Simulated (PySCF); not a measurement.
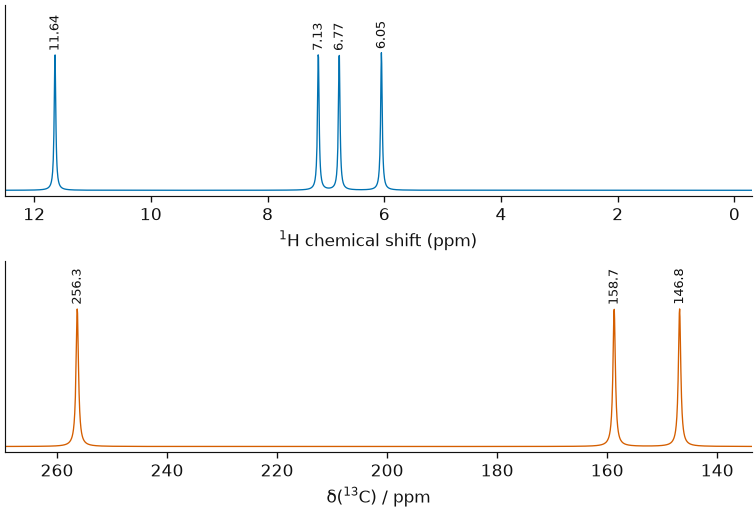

GIAO shifts, PBE0/pcSseg-2, PySCF 2.14.0, at a PBE0-D3(BJ)/def2-TZVP geometry (no frequency check), against TMS for ¹H and TMS for ¹³C computed at the same level. Gas phase, fully decoupled, line heights follow the number of nuclei, widths are arbitrary (no quadrupolar broadening); values of one conformer, averaged over methyl-type rotors and exact or near symmetry; other conformers aren't averaged in.

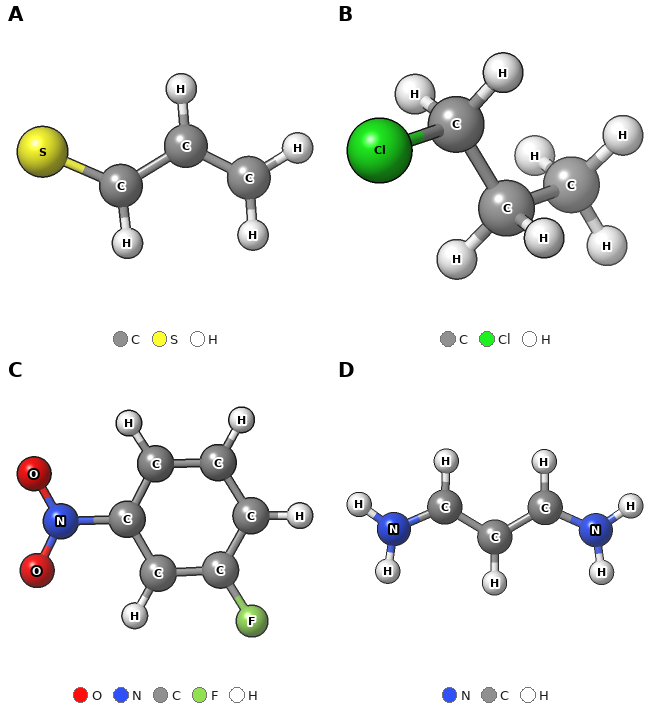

> Which structure fits the spectrum? Choose among the lettered structures. Charge and spin: A neutral singlet; B neutral singlet; C neutral singlet; D +1 singlet.

Structure A, C₃H₄S, SMILES C=CC=S. Its ¹H signals: 11.64 (1 H), 7.13 (1 H), 6.77 (1 H), 6.05 (1 H) ppm. Its ¹³C signals: 256.3 (1 C), 158.7 (1 C), 146.8 (1 C) ppm.

Run times: 4 timed runs behind this (PBE0/pcSseg-2 NMR shielding; inputs of 8 to 14 atoms) took 31 s to 1.8 min of wall time each, on 1 to 2 threads of various Arm Neoverse and Intel Xeon processors. The hosts were shared with other jobs, which can slow a run.
